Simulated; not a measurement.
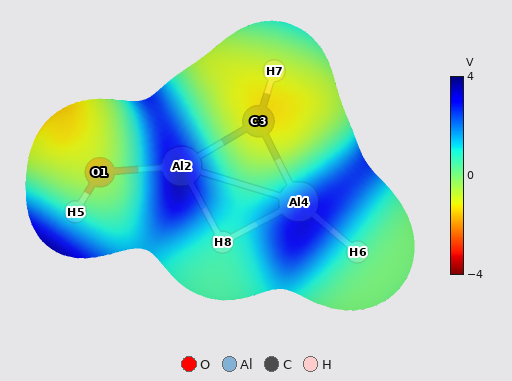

*CH4Al2O. The molecular electrostatic potential painted on the density surface at 0.004 e/bohr³, seen across its widest extent; red is negative and blue positive.*

Geometry: PBE0-D4/def2-TZVP.

Method: RKS PBE0-D4/def2-TZVPP.

```xyz
8

O    -1.5255    1.5141   -0.8342
Al   -0.4263    0.3210   -0.3758
C     1.2521   -0.3716   -0.1561
Al    0.4153   -1.8627    0.5154
H    -2.4766    1.4632   -0.7709
H     0.3023   -3.3091    1.1356
H     2.2746   -0.0676   -0.3310
H    -1.1835   -1.1251    0.2732
```

> Which sites attract a positive test charge, and which a negative one?

A positive charge is drawn to the negative regions and a negative charge to the positive ones. The most negative region (about −1.5 V, or −35 kcal/mol for a unit charge) lies over O1, the most positive (about +3.5 V, or +81 kcal/mol for a unit charge) over Al2 and H5. O1 is a likely acceptor of a hydrogen bond.

The PBE0-D4/def2-TZVPP run behind this (8 atoms in its input) took 3.2 s of wall time on 2 threads of Arm Neoverse V2. Launch command: `dft run in.yaml --threads 2 --pin off --events-out ev --progress --plain --max-ram 4352MiB`. The host was shared, and the program was a development build.
